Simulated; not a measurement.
**How many bands does the GW gap of MoSeS (2H monolayer (Janus)) need?**

How do accuracy and time trade against each other in G0W0 on MoSeS (2H monolayer (Janus))?

Program: an electronic-structure code. Level of theory: G0W0 on PBE, plane waves, PAW; PAW set soft_1. Results are calculated unless marked as measured.

## (1) The starting structure

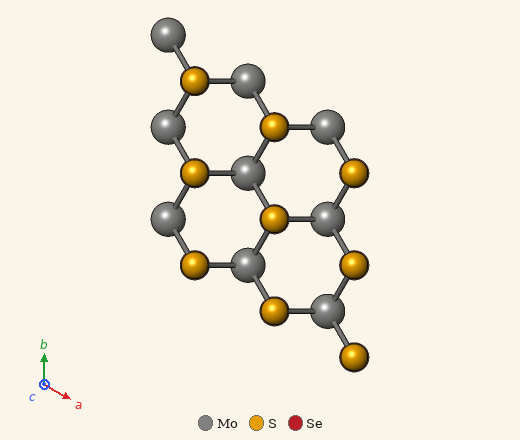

The cell as given, from above (molybdenum grey, sulfur orange, selenium red). 3×3×1 cells are drawn.

The cell holds 3 atoms: 1 Mo, 1 S and 1 Se. Its edges and angles: a = 3.252 Å, b = 3.252 Å, c = 29.700 Å, α = 90.0°, β = 90.0°, γ = 120.0°. Vacuum lies along c.

The structure was relaxed with PBE. The runs that relaxed it are not among those shown. The Coulomb interaction is cut off across the vacuum.

## (2) 86 empty bands, screening to 27 eV

Now the one-shot GW correction: screening in the RPA, then the self-energy of the levels asked for. This step takes PAW set soft_1 files.

Contents of input.yaml:

```yaml
crystal:
  lattice:
    - [3.2515925541, 0.0, 0.0]
    - [-1.625796277, 2.8159617546, 0.0]
    - [0.0, 0.0, 29.7]
  atoms:
    - { symbol: Mo, position: [0.3333333333, 0.6666666667, 0.5029576217] }
    - { symbol: S, position: [0.6666666667, 0.3333333333, 0.554386657] }
    - { symbol: Se, position: [0.6666666667, 0.3333333333, 0.445613343] }
  periodic: [true, true, false]
kpoints:
  mp_grid: { grid: [6, 6, 1] }
hamiltonian:
  xc: pbe
  pseudopotentials: { kind: paw, paw: { folder: soft_1 } }
scf:
  occupations: { method: fixed }
gw:
  n_empty_bands: 86
  ecut_chi: 27.0
  qp_bands: [v2, c2]
  qp_kpoints: band_edges
  screening: { model: contour_deformation }
```

The run is started by

```bash
> dft run input.yaml --threads 4 --pin off --max-ram 17510MiB --backend cpu --events-out ev --progress --plain --runs-dir out
```

Numbers of over 12 decimals in the logs are rounded to 6 here.

The log of the run:

```text
Engine: dft, aarch64-unknown-linux-gnu
Pseudopotentials: kind: paw
Pseudopotential: Mo, paw, valence charge 14, recommended cutoff 420 eV (normal), soft_1/Mo.paw
Pseudopotential: S, paw, valence charge 6, recommended cutoff 420 eV (normal), soft_1/S.paw
Pseudopotential: Se, paw, valence charge 16, recommended cutoff 420 eV (normal), soft_1/Se.paw
Functional definition: PBE
  parameter kappa = 0.804
  parameter beta = 0.066725
  exchange = pbe_x(kappa = kappa, mu = beta*pi^2/3)
  correlation = pbe_c(beta = beta)
Crystal: 3 atoms, lattice volume = 271.944 Å³
Basis set: ecut = 420 eV, 5427 PW (Γ)
Bands: 22, of which v1, the nominal top of the filled ones, is band 18 counted from 1 (17 counted from 0)
Symmetry: 6 space group operations
Space group: P3m1 (ITA 156), of the structure as read, at distance tolerance 6.5e-5 Å
k-points: 7 of 36 (time reversal used)
Non-local potential: Mo, projectors of the file, l = 0: 3, l = 1: 2, l = 2: 2, l = 3: 1
Non-local potential: S, projectors of the file, l = 0: 2, l = 1: 2, l = 2: 1
Non-local potential: Se, projectors of the file, l = 0: 2, l = 1: 2, l = 2: 3, l = 3: 1
PAW form: soft (Blöchl's): semilocal exchange-correlation on the pseudo side does not see the compensation charge
PAW one-centre angular grid: Mo, 590 points (default); XC on 64 Gauss nodes
PAW one-centre angular grid: S, 110 points (default); XC on 64 Gauss nodes
PAW one-centre angular grid: Se, 590 points (default); XC on 64 Gauss nodes
Initial density: superposition of atomic densities (neutral atoms: chi_scale 0, normalization atom)
Initial wavefunctions: pseudopotential atomic-orbital guess
Functional: x = pbe(κ = 0.804, μ = 0.219515), c = pbe(β = 0.066725)
SCF iter   1: F=—  HF=-11330.821038 eV  |F-HF|=—  |Δ(HF+E_count)|=         —  Δρ=3.67e-2  dr2=5.83e0  ethr=3.10e-3  ⟨swp⟩=7.6  Hψ=908  notcnv=0  defer=12
preconditioner: auto → Resta (q_TF=auto, 1.948 Å⁻¹)  ε∞=2.2  [insulator: Δε(μ)=1.687 eV  Ē_g=8.577 eV  n_scr=18 (ndim 8)  ℏωp=9.6 eV  f_vac=0.758  ε∞_Penn≈2.2  vacuum switching on, ρ_ref=5.3e-3 e/Å³]
SCF iter   2: F=—  HF=-11330.447089 eV  |F-HF|=—  |Δ(HF+E_count)|=   3.74e-1  Δρ=2.90e-2  dr2=7.18e0  ethr=3.10e-3  ⟨swp⟩=5.1  Hψ=502  notcnv=0  defer=11
SCF iter   3: F=—  HF=-11329.603273 eV  |F-HF|=—  |Δ(HF+E_count)|=   8.44e-1  Δρ=1.08e-2  dr2=3.24e-1  ethr=3.10e-3  ⟨swp⟩=5.6  Hψ=452  notcnv=0  defer=14
SCF iter   4: F=—  HF=-11329.541480 eV  |F-HF|=—  |Δ(HF+E_count)|=   6.18e-2  Δρ=2.93e-3  dr2=4.34e-2  ethr=8.99e-4  ⟨swp⟩=3.6  Hψ=330  notcnv=0  defer=14
SCF iter   5: F=—  HF=-11329.549167 eV  |F-HF|=—  |Δ(HF+E_count)|=   7.69e-3  Δρ=2.10e-3  dr2=1.31e-1  ethr=1.21e-4  ⟨swp⟩=4.7  Hψ=299  notcnv=0  defer=14  recentre
SCF iter   6: F=—  HF=-11329.538117 eV  |F-HF|=—  |Δ(HF+E_count)|=   1.11e-2  Δρ=5.02e-4  dr2=9.37e-4  ethr=1.21e-4  ⟨swp⟩=4.0  Hψ=233  notcnv=0  defer=14
SCF iter   7: F=—  HF=-11329.538348 eV  |F-HF|=—  |Δ(HF+E_count)|=   2.31e-4  Δρ=2.74e-4  dr2=3.60e-4  ethr=2.60e-6  ⟨swp⟩=3.4  Hψ=390  notcnv=0  defer=14
SCF iter   8: F=—  HF=-11329.538303 eV  |F-HF|=—  |Δ(HF+E_count)|=   4.49e-5  Δρ=1.08e-4  dr2=3.84e-5  ethr=1.00e-6  ⟨swp⟩=1.9  Hψ=199  notcnv=0  defer=13
SCF iter   9: F=—  HF=-11329.538306 eV  |F-HF|=—  |Δ(HF+E_count)|=   2.71e-6  Δρ=1.58e-5  dr2=1.44e-6  ethr=1.07e-7  ⟨swp⟩=3.9  Hψ=312  notcnv=0  defer=13
SCF iter  10: F=-11329.538306 eV  HF=-11329.538306 eV  |F-HF|=6.30e-8  |Δ(HF+E_count)|=   9.22e-8  Δρ=4.62e-6  dr2=7.55e-8  ethr=2.78e-10  ⟨swp⟩=11.7  Hψ=1142  notcnv=0
SCF 1 converged in 10 iterations: F = -11329.538306 eV  dr2 = 7.55e-8
  greatest PAW one-centre occupation: 1.000 electrons in one spin orbital (limit 2), on the Se atom at site 2 (counted from 0), in its partial waves of l = 2
NSCF: frozen V_eff on 7 k-points
G₀W₀ screening: q 1/7
[... further progress lines ...]
SCF converged after 10 iterations
Free energy (F): -11329.538306 eV
Harris-Foulkes:  -11329.538306 eV  (|F-HF|=6.30e-8)
Internal energy: -11329.538306 eV  (E = F + TS)
E sigma→0 (E₀):  -11329.538306 eV
Fermi energy:    -5.642570 eV
--- Per-component energies (eV) ---
  E_band       = -1097.030288
  E_kinetic    = 638.007436
  E_local      = -79762.788178  (includes V_loc(G=0)·N_el)
  E_nonlocal   = -171.641264
  E_hartree    = 39474.610879
  E_xc         = -350.260204
  E_vxc        = -392.850565  (∫ρ·V_xc dr)
  E_paw        = -5950.147014  (= ΣΔE_a)
  E_vpaw       = -356.954948  (= ΣTr[D̂ρ^β])
  E_aug_tail   = -0.000329  (compensation charges beyond the density's cutoff)
  E_ewald      = 34792.680369
  E_smearing   = -0.000000  (= −TS)
  E_closure    = -0.000000  (closes the sum)
  Σ components = -11329.538306   (vs F -11329.538306, Δ=0.00e0)
--- Band table (eV; the first three rows and the last of 7) ---
  k-point 0: bands = [... 14 lower, -7.5294, -6.8458, -6.8458, -5.6426, -2.8445, -2.8445, -2.5207, -2.5207]
  k-point 1: bands = [... 14 lower, -7.8895, -7.2060, -6.7722, -5.8850, -3.5227, -3.0863, -3.0003, -2.2895]
  k-point 2: bands = [... 14 lower, -8.3176, -7.3118, -6.7588, -6.5299, -3.5672, -3.5267, -2.3955, -1.6629]
  k-point 6: bands = [... 14 lower, -9.0940, -8.5163, -7.7325, -5.6562, -4.0930, -2.8046, -2.3456, -1.0589]
--- G₀W₀: contour deformation, 6 samples at zero and on the imaginary axis and 2 off it, 36 q-points, 86 empty bands' worth ---
  eigenvalues of the whole cell's RPA ε∞ on this k-mesh (on a slab, of 1 + 4πα/V) = 1.1738, 4.3533, 4.3533; static W/v taken at q = 0 is 0.443054
  gw.qp_kpoints: band_edges: 7 of 7 stored k-points solved, in 1 pass; an edge of the gap read off the rows below is read off those points alone
  `?` marks the rows in doubt; gw_qp.tsv's column doubts and the gw_qp event give each row's grounds
    ik  band        ε_KS         Σx   Σc(E_QP)       V_xc       Z   E_QP_lin       E_QP  E_QP is
     0    17     -6.8458   -20.0897     1.8854   -18.7534  0.7226    -6.3047    -6.2967  root
     0    18     -5.6426   -18.4721     1.3964   -17.5408  0.7204    -5.1826    -5.1775  root
     0    19     -2.8445   -13.7877    -3.4467   -18.4306  0.7222    -1.5629    -1.6483  root
     0    20     -2.8445   -13.7877    -3.4467   -18.4306  0.7222    -1.5629    -1.6483  root
     1    17     -6.7722   -17.8564     2.3455   -15.6129  0.7295    -6.6705    -6.6701  root
     1    18     -5.8850   -18.9877     1.6180   -17.8497  0.7178    -5.4108    -5.4050  root
     1    19     -3.5227   -13.2807    -3.2204   -17.5884  0.7292    -2.3742    -2.4355  root
     1    20     -3.0863   -13.6794    -3.5922   -18.4681  0.7264    -1.8077    -1.8898  root
     2    17     -6.7588   -19.2230     2.2825   -17.2740  0.7225    -6.4286    -6.4252  root
     2    18     -6.5299   -18.6098     1.8244   -17.2002  0.7122    -6.1203    -6.1151  root
     2    19     -3.5672   -14.1105    -3.4794   -18.7553  0.7183    -2.3239    -2.4018  root
     2    20     -3.5267   -15.3033    -3.3999   -19.9685  0.7163    -2.1624    -2.2614  root
     3    17     -6.4080   -18.4822     2.2677   -16.4445  0.7325    -6.1795    -6.1779  root
     3    18     -6.2572   -17.8440     1.7295   -16.4203  0.7247    -5.9539    -5.9514  root
     3    19     -3.5777   -16.5105    -3.7342   -21.6250  0.7096    -2.0543    -2.1975  root ?
     3    20     -3.1579   -15.5599    -3.9832   -20.8234  0.7003    -1.7565    -1.8776  root ?
     4    17     -6.7963   -18.5375     2.3876   -16.3475  0.7234    -6.6000    -6.5988  root
     4    18     -6.2373   -19.3088     1.9067   -17.8573  0.7163    -5.7877    -5.7821  root
     4    19     -3.9140   -13.5138    -3.1180   -17.7303  0.7295    -2.7596    -2.8155  root
     4    20     -3.3466   -14.8053    -3.6118   -19.6611  0.7146    -2.0002    -2.1026  root ?
     5    17     -7.3424   -18.8220     2.8209   -16.1294  0.7089    -7.2147    -7.2141  root
     5    18     -6.0502   -19.0053     1.4964   -18.0347  0.7208    -5.5312    -5.5244  root
     5    19     -3.6290   -15.3413    -3.3517   -19.9357  0.7149    -2.2932    -2.3863  root
     5    20     -3.1014   -15.5647    -3.9931   -20.8576  0.7040    -1.6748    -1.8016  root ?
     6    17     -7.7325   -19.6450     3.0211   -16.8247  0.6916    -7.5334    -7.5317  root
     6    18     -5.6562   -19.1025     1.0353   -18.7074  0.7226    -5.0244    -5.0160  root
     6    19     -4.0930   -16.0049    -3.0776   -20.3815  0.7187    -2.7018    -2.7940  root
     6    20     -2.8046   -12.9868    -3.7825   -17.9371  0.7234    -1.5575    -1.6368  root
```

Elapsed: 18 s, on 4 threads of Arm Neoverse V1, shared host; peak memory 0.87 GiB; 64 s of CPU time.

The column dr2 measures how far the density is from self-consistency, as an energy; F and HF (Harris–Foulkes) agree once it is small.

Numbers from this step:

| Quantity | Value |
| --- | --- |
| bands summed | 104 |
| plane waves in the screening matrix | 103 |
| q-points in the mesh | 36 |
| G0W0 gap on the mesh | 2.201 eV |
| k of the valence top | 0.3333, 0.3333, 0 |
| k of the conduction bottom | 0.1667, 0.1667, 0 |
| starting gap on the mesh | 1.550 eV |
| Z at the valence top | 0.7226 |
| Z at the conduction bottom | 0.7295 |
| least direct G0W0 gap on the computed points | 2.222 eV |

The gap on the mesh goes from 1.55 eV to 2.20 eV, a correction of +0.65 eV, though a band edge has moved to another state.

## (3) 245 empty bands, screening to 54 eV

Bands and screening cutoff are moved together, since each hides the error of the other.

input.yaml, as its differences from that of step 2:

```diff
@@ -18,4 +18,4 @@
 gw:
-  n_empty_bands: 86
-  ecut_chi: 27.0
+  n_empty_bands: 245
+  ecut_chi: 54.0
   qp_bands: [v2, c2]
```

The log of the run:

```text
[...]
Crystal: 3 atoms, lattice volume = 271.944 Å³
Basis set: ecut = 420 eV, 5427 PW (Γ)
Bands: 22, of which v1, the nominal top of the filled ones, is band 18 counted from 1 (17 counted from 0)
Symmetry: 6 space group operations
[...]
k-points: 7 of 36 (time reversal used)
[...]
SCF iter   1: F=—  HF=-11330.821038 eV  |F-HF|=—  |Δ(HF+E_count)|=         —  Δρ=3.67e-2  dr2=5.83e0  ethr=3.10e-3  ⟨swp⟩=7.6  Hψ=908  notcnv=0  defer=12
[...]
SCF iter  10: F=-11329.538306 eV  HF=-11329.538306 eV  |F-HF|=6.30e-8  |Δ(HF+E_count)|=   9.22e-8  Δρ=4.62e-6  dr2=7.55e-8  ethr=2.78e-10  ⟨swp⟩=11.7  Hψ=1142  notcnv=0
SCF 1 converged in 10 iterations: F = -11329.538306 eV  dr2 = 7.55e-8
[...]
NSCF: frozen V_eff on 7 k-points
G₀W₀ screening: q 1/7
[... further progress lines ...]
SCF converged after 10 iterations
Free energy (F): -11329.538306 eV
[...]
Internal energy: -11329.538306 eV  (E = F + TS)
E sigma→0 (E₀):  -11329.538306 eV
Fermi energy:    -5.642570 eV
[...]
--- Band table (eV; the first three rows and the last of 7) ---
  k-point 0: bands = [... 14 lower, -7.5294, -6.8458, -6.8458, -5.6426, -2.8445, -2.8445, -2.5207, -2.5207]
  k-point 1: bands = [... 14 lower, -7.8895, -7.2060, -6.7722, -5.8850, -3.5227, -3.0863, -3.0003, -2.2895]
  k-point 2: bands = [... 14 lower, -8.3176, -7.3118, -6.7588, -6.5299, -3.5672, -3.5267, -2.3955, -1.6629]
  k-point 6: bands = [... 14 lower, -9.0940, -8.5163, -7.7325, -5.6562, -4.0930, -2.8046, -2.3456, -1.0589]
[...]
bands read: the sum over 263 bands ends inside a degenerate multiplet in 1 slot, whose members it reads at an even weight; the widest, k=0: bands 263 to 264 (counted from 1) at 1/2 each
[...]
0    17     -6.8458   -20.0897     1.4778   -18.7534  0.7135    -6.7049    -6.7043  root
     0    18     -5.6426   -18.4721     1.0129   -17.5408  0.7122    -5.5612    -5.5609  root
     0    19     -2.8445   -13.7877    -3.8121   -18.4306  0.7114    -1.9828    -2.0137  root
     0    20     -2.8445   -13.7877    -3.8121   -18.4306  0.7114    -1.9828    -2.0137  root
     1    17     -6.7722   -17.8564     2.0424   -15.6129  0.7217    -6.9746    -6.9732  root
     1    18     -5.8850   -18.9877     1.2329   -17.8497  0.7089    -5.7904    -5.7902  root
     1    19     -3.5227   -13.2807    -3.5687   -17.5884  0.7203    -2.7620    -2.7838  root
     1    20     -3.0863   -13.6794    -3.9519   -18.4681  0.7166    -2.2191    -2.2495  root
[...]
6    17     -7.7325   -19.6450     2.7217   -16.8247  0.6823    -7.8314    -7.8310  root
     6    18     -5.6562   -19.1025     0.5908   -18.7074  0.7128    -5.4614    -5.4606  root
     6    19     -4.0930   -16.0049    -3.4944   -20.3815  0.7086    -3.1817    -3.2108  root
     6    20     -2.8046   -12.9868    -4.1372   -17.9371  0.7146    -1.9613    -1.9915  root
```

It took 70 s on 4 threads; peak memory 2 GiB; 4.4 min of CPU time.

This step gave:

| Quantity | Value |
| --- | --- |
| bands summed | 263 |
| plane waves in the screening matrix | 209 |
| q-points in the mesh | 36 |
| G0W0 gap on the mesh | 2.250 eV |
| k of the valence top | 0.3333, 0.3333, 0 |
| k of the conduction bottom | 0.3333, 0.3333, 0 |
| starting gap on the mesh | 1.550 eV |
| Z at the valence top | 0.7128 |
| Z at the conduction bottom | 0.7086 |
| least direct G0W0 gap on the computed points | 2.250 eV |

Against the run with 6×6×1 mesh, 86 empty bands, screening to 27 eV, PAW set soft_1 files, the gap moves by +0.05 eV.

## (4) 527 empty bands, screening to 90 eV

input.yaml, as its differences from that of step 3:

```diff
@@ -17,5 +17,6 @@
   occupations: { method: fixed }
+  convergence: { dr2_threshold: 1.0e-10 }
 gw:
-  n_empty_bands: 245
-  ecut_chi: 54.0
+  n_empty_bands: 527
+  ecut_chi: 90.0
   qp_bands: [v2, c2]
```

The log of the run:

```text
[...]
Crystal: 3 atoms, lattice volume = 271.944 Å³
Basis set: ecut = 420 eV, 5427 PW (Γ)
Bands: 22, of which v1, the nominal top of the filled ones, is band 18 counted from 1 (17 counted from 0)
Symmetry: 6 space group operations
[...]
k-points: 7 of 36 (time reversal used)
[...]
1    20     -3.0862   -13.6794    -4.1719   -18.4681  0.7120    -2.4545    -2.4693  root
[...]
6    17     -7.7323   -19.6449     2.4840   -16.8246  0.6789    -8.0732    -8.0686  root
     6    18     -5.6561   -19.1024     0.3569   -18.7073  0.7086    -5.6942    -5.6942  root
     6    19     -4.0928   -16.0048    -3.7243   -20.3814  0.7030    -3.4264    -3.4405  root
     6    20     -2.8045   -12.9867    -4.3350   -17.9370  0.7108    -2.1733    -2.1891  root
[key lines of the parts left out:]
SCF converged after 13 iterations
Free energy (F): -11329.538306 eV
Fermi energy:    -5.642421 eV
```

Wall time 6 min (4 threads); peak memory 5.1 GiB.

This step gave:

```yaml
bands_summed: 545
plane_waves_in_the_screening_matrix: 567
g0w0_gap_on_the_mesh: 2.254 eV
k_of_the_valence_top: 0.3333, 0.3333, 0
k_of_the_conduction_bottom: 0.3333, 0.3333, 0
starting_gap_on_the_mesh: 1.550 eV
least_direct_g0w0_gap_on_the_computed_points: 2.254 eV
```

Against the run with 6×6×1 mesh, 245 empty bands, screening to 54 eV, PAW set soft_1 files, the gap moves by +0.004 eV.

(Continued in part 2 of 2.)

[Paths, hosts, dates, memory and timing lines, banners, echoed tables and standing remarks are left out of the program output.]

[Logs are printed without paths, hosts, clocks, repeated set-up lines and the standing remarks that a program may print on its own settings, such as how far it seeks lower states.]

[Runs of the session that timed out or met a known fault of the program may be left out.]

[Cells called generated may have been cut or substituted from an entry of the Crystallography Open Database or the Materials Project.]

[Hosts, paths, dates, database ids (printed as entryN), source tags and the programs' standing remarks are cut or masked in the printed files.]
